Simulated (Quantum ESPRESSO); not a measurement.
System: K3HO, space group Pm-3m.

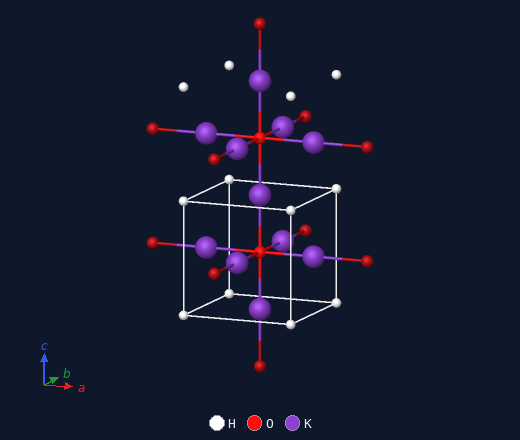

The structure (hydrogen white, oxygen red, potassium purple). 1×1×2 cells are drawn. Some periodic images of atoms are drawn too.

```
CELL_PARAMETERS angstrom
4.99709 0.00000 0.00000
0.00000 4.99709 0.00000
0.00000 0.00000 4.99709
ATOMIC_POSITIONS crystal
H 0.00000 0.00000 0.00000
O 0.50000 0.50000 0.50000
K 0.50000 0.50000 0.00000
K 0.50000 0.00000 0.50000
K 0.00000 0.50000 0.50000
```

Computed with Quantum ESPRESSO 7.5: DFT LDA, scalar-relativistic, plane waves, PseudoDojo norm-conserving pseudopotentials. Settings: cutoff 72 Ry, 4×4×4 k-mesh, fixed occupations, response threshold 1.00e-18, field response on, q point (0, 0, 0).

The structure was built from a prototype and need not be the compound's stable phase.

Question: What does the calculation give for the Born charge (rows field, columns displacement), before the sum rule?

Neutrality makes the Born charges add up to zero, which they do to 0.02 e. Symmetry leaves 3 kinds of site among the 5 atoms, and equivalent atoms share their principal values. Mean Born charge (rows field, columns displacement), before the sum rule: H1 -1.08, O2 -2.29, K3 1.11 e.

Born charge (rows field, columns displacement), before the sum rule (e), principal values of the symmetric part by kind of site:

| atom | atoms with these values | low | middle | high | mean |
| --- | --- | --- | --- | --- | --- |
| H1 | 1 | -1.08 | -1.08 | -1.08 | -1.08 |
| O2 | 1 | -2.29 | -2.29 | -2.29 | -2.29 |
| K3 | 3 | 1.05 | 1.05 | 1.24 | 1.11 |

In full for H1:

```
-1.08  0.00  0.00
 0.00 -1.08  0.00
 0.00  0.00 -1.08
```

Measured cost of this study's runs, whether or not they are used above (LDA, K3HO, 5 atoms, k-mesh 4×4×4, cutoff 72 Ry), all on 4 MPI ranks of Arm Neoverse V1, shared host:

| program | run | wall time |
| --- | --- | --- |
| Quantum ESPRESSO's pw.x | SCF | 18 s |
| Quantum ESPRESSO's ph.x | phonons by linear response | 8.7 min |

Each time is that of one step. Some steps read the files of earlier runs, which need not all be listed here.

[Host names and launcher messages were left out of these logs when they were recorded.]

[Logs are printed without paths, hosts, clocks, repeated set-up lines and the standing remarks that a program may print on its own settings, such as how far it seeks lower states.]

[Hosts, paths, dates, database ids (printed as entryN), source tags and the programs' standing remarks are cut or masked in the printed files.]
